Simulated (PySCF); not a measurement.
## What a change does: excited-state calculation on C3H10OSi

System: C3H10OSi.
Method of run A: TDDFT PBE0/def2-SVP, vertical, gas phase, core orbitals frozen in the response (PySCF 2.14.0).

The geometry comes from this level: PBE0-D3(BJ)/def2-SVP. Text and figures count atoms from 1; the logs count them from 0 in places.

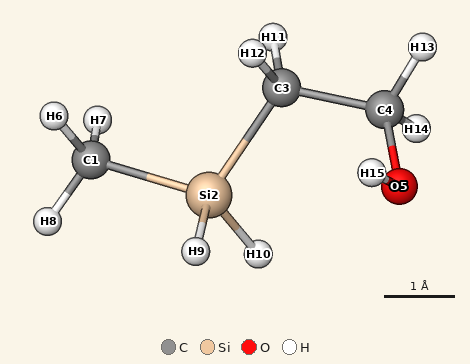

**Figure 1.** The input geometry (ball-and-stick view, seen at a tilt; atoms are numbered from 1 in the order of the input). Bond lengths as drawn: C–C 1.52 Å, C–H 1.10 to 1.11 Å, C–O 1.41 Å, C–Si 1.88 to 1.90 Å, H–O 0.96 Å and H–Si 1.50 Å.

## Input file, run A
```
{"job": {"kind": "uv", "xc": "PBE0", "basis": "def2-SVP"}, "charge": 0, "multiplicity": 1}
C      2.442557    -0.219447    -0.335931
Si     0.750384     0.601167    -0.417803
C     -0.606738    -0.668112    -0.043150
C     -2.000655    -0.181407    -0.420690
O     -2.251910     1.134339     0.004782
H      2.620962    -0.652197     0.661200
H      2.526869    -1.029382    -1.077318
H      3.244230     0.508087    -0.535552
H      0.709356     1.718925     0.576603
H      0.527391     1.172362    -1.783444
H     -0.377187    -1.609133    -0.572923
H     -0.559452    -0.913347     1.034463
H     -2.773150    -0.882037    -0.044010
H     -2.100272    -0.164631    -1.517772
H     -2.162253     1.161763     0.963541
```

The first line tells a small driver script what to run in PySCF; the rest is the geometry in Å.

Launched with:
```bash
OMP_NUM_THREADS=1 python <driver script> task.json out
```

Hardware: 1 CPU thread, shared host.

## Output (run A)
```
coarse grid: 12168 points
cycle   1  E = -484.3116232488  dE =  1.763e-01  |g| = 6.445e-01  |ddm| = 3.541e+00
cycle   2  E = -484.2565629765  dE =  5.506e-02  |g| = 8.432e-01  |ddm| = 1.477e+00
cycle   3  E = -484.3981463097  dE = -1.416e-01  |g| = 7.346e-02  |ddm| = 9.178e-01
cycle   4  E = -484.3990573721  dE = -9.111e-04  |g| = 3.086e-02  |ddm| = 8.674e-02
cycle   5  E = -484.3992918347  dE = -2.345e-04  |g| = 4.378e-03  |ddm| = 3.264e-02
cycle   6  E = -484.3992965928  dE = -4.758e-06  |g| = 8.626e-04  |ddm| = 5.679e-03
final grid: 110480 points
cycle   7  E = -484.4678986505  dE = -1.916e-05  |g| = 8.426e-03  |ddm| = 2.368e-02
cycle   8  E = -484.4678864522  dE =  1.220e-05  |g| = 1.139e-02  |ddm| = 1.646e-02
cycle   9  E = -484.4679147773  dE = -2.833e-05  |g| = 7.804e-04  |ddm| = 9.767e-03
cycle  10  E = -484.4679149080  dE = -1.307e-07  |g| = 1.091e-04  |ddm| = 8.545e-04
cycle  11  E = -484.4679149107  dE = -2.653e-09  |g| = 2.218e-05  |ddm| = 1.361e-04
cycle  12  E = -484.4679149108  dE = -1.339e-10  |g| = 8.905e-06  |ddm| = 3.868e-05
converged SCF energy = -484.4679149108

Static polarisability (au): isotropic 61.137, principal 56.523 58.454 68.434

Singlet excitations
state   eV       nm        f      main configurations
  1   7.5308    164.6   0.00439   H->L 0.88
  2   8.2138    150.9   0.00760   H->L+1 0.86
  3   8.4962    145.9   0.01869   H-1->L 0.86
  4   8.8100    140.7   0.00491   H->L+2 0.71
  5   8.8563    140.0   0.00961   H-1->L+1 0.79, H-2->L 0.09
  6   8.9936    137.9   0.00545   H-2->L 0.71, H-1->L+1 0.10
  7   9.0965    136.3   0.00807   H-3->L 0.74, H-2->L+1 0.12
  8   9.1529    135.5   0.04042   H->L+3 0.46, H-2->L+1 0.18, H-3->L 0.11
  9   9.1803    135.1   0.07991   H->L+4 0.51, H->L+3 0.21, H->L+2 0.12
 10   9.1921    134.9   0.10634   H-2->L+1 0.44, H-3->L+1 0.27, H->L+3 0.12

Triplet excitations (Tamm-Dancoff, eV): 7.1307 7.9915 8.0800 8.4173
```

The input of run B differs as follows (lines with − go, lines with + come):
```diff
-"basis": "def2-SVP"
+"basis": "aug-cc-pVDZ"
```

How does run B compare with run A?

The total energy of run B is 161.2 kcal/mol lower, which measures the change of settings and not a stability. The HOMO goes from −7.70 to −7.85 eV. The LUMO goes from 1.38 to −0.20 eV. The lowest excitation goes from 7.53 to 6.48 eV. The strongest computed line goes from 9.19 to 7.95 eV (the strongest in each run, whichever transition that is). Diffuse functions give room to the loosely bound empty orbitals, which lowers the LUMO. The number of SCF iterations is the same. The basis functions go from 124 to 209.

## Output (run B)
```
coarse grid: 12168 points
cycle   1  E = -484.6270263885  dE =  2.342e-01  |g| = 6.448e-01  |ddm| = 8.061e+00
cycle   2  E = -484.5465458112  dE =  8.048e-02  |g| = 9.128e-01  |ddm| = 2.294e+00
cycle   3  E = -484.7144804720  dE = -1.679e-01  |g| = 9.309e-02  |ddm| = 1.237e+00
cycle   4  E = -484.7160483859  dE = -1.568e-03  |g| = 3.261e-02  |ddm| = 1.942e-01
cycle   5  E = -484.7163128441  dE = -2.645e-04  |g| = 4.956e-03  |ddm| = 7.404e-02
cycle   6  E = -484.7163191755  dE = -6.331e-06  |g| = 1.039e-03  |ddm| = 1.202e-02
final grid: 110480 points
cycle   7  E = -484.7248424725  dE = -2.316e-05  |g| = 8.828e-03  |ddm| = 1.380e-01
cycle   8  E = -484.7248285164  dE =  1.396e-05  |g| = 1.200e-02  |ddm| = 3.753e-02
cycle   9  E = -484.7248605593  dE = -3.204e-05  |g| = 1.044e-03  |ddm| = 1.962e-02
cycle  10  E = -484.7248607858  dE = -2.265e-07  |g| = 1.262e-04  |ddm| = 1.705e-03
cycle  11  E = -484.7248607894  dE = -3.596e-09  |g| = 3.492e-05  |ddm| = 3.603e-04
cycle  12  E = -484.7248607897  dE = -2.861e-10  |g| = 1.538e-05  |ddm| = 1.118e-04
converged SCF energy = -484.7248607897

Static polarisability (au): isotropic 72.491, principal 64.759 69.252 83.462

Singlet excitations
state   eV       nm        f      main configurations
  1   6.4754    191.5   0.00502   H->L 0.79, H->L+1 0.16
  2   7.0293    176.4   0.00018   H->L+1 0.59, H->L 0.18, H->L+2 0.08
  3   7.2266    171.6   0.00952   H->L+2 0.72, H->L+1 0.14
  4   7.3508    168.7   0.01848   H-1->L 0.72, H->L+2 0.12
  5   7.4728    165.9   0.00023   H->L+3 0.87
  6   7.6689    161.7   0.02930   H-2->L 0.55, H-1->L+1 0.28
  7   7.7395    160.2   0.00257   H-1->L+1 0.39, H->L+4 0.25, H-2->L 0.25
  8   7.7792    159.4   0.03334   H->L+4 0.65, H-1->L+1 0.14
  9   7.8334    158.3   0.01571   H-3->L 0.85
 10   7.9457    156.0   0.07801   H-2->L+1 0.30, H->L+5 0.24, H-1->L+2 0.24

Triplet excitations (Tamm-Dancoff, eV): 6.2761 6.9203 7.0743 7.2140
```

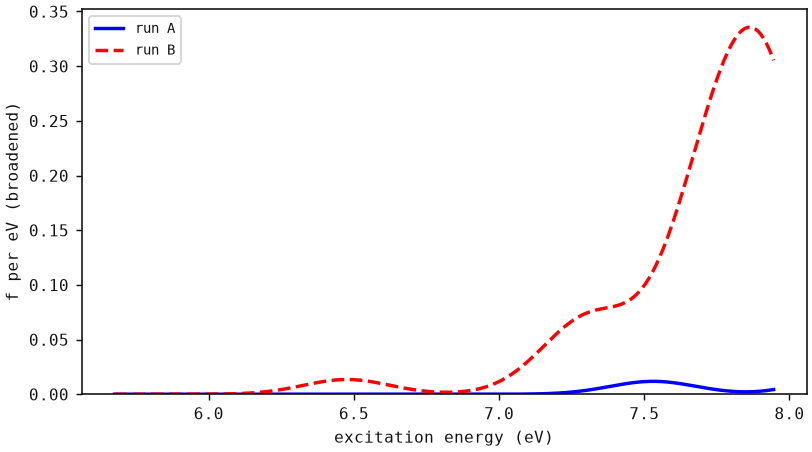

**Figure 2.** Absorption of the two runs from their computed states, each broadened by a Gaussian of 0.35 eV full width; the range ends where the shorter list of states ends.

## The two runs side by side

```tsv
quantity	run A	run B
outcome	converged	converged
total energy (hartree)	−484.467915	−484.724861
HOMO (eV)	−7.70	−7.85
LUMO (eV)	1.38	−0.20
dipole moment (D)	2.15	2.13
lowest excitation (eV)	7.53	6.48
SCF iterations	12	12
strongest computed line (eV)	9.19	7.95
basis functions	124	209
wall time (shared host)	13 s	28 s
```

Hardware used for the timed runs behind this: one thread of Arm Neoverse V1. The machines were shared with other jobs.
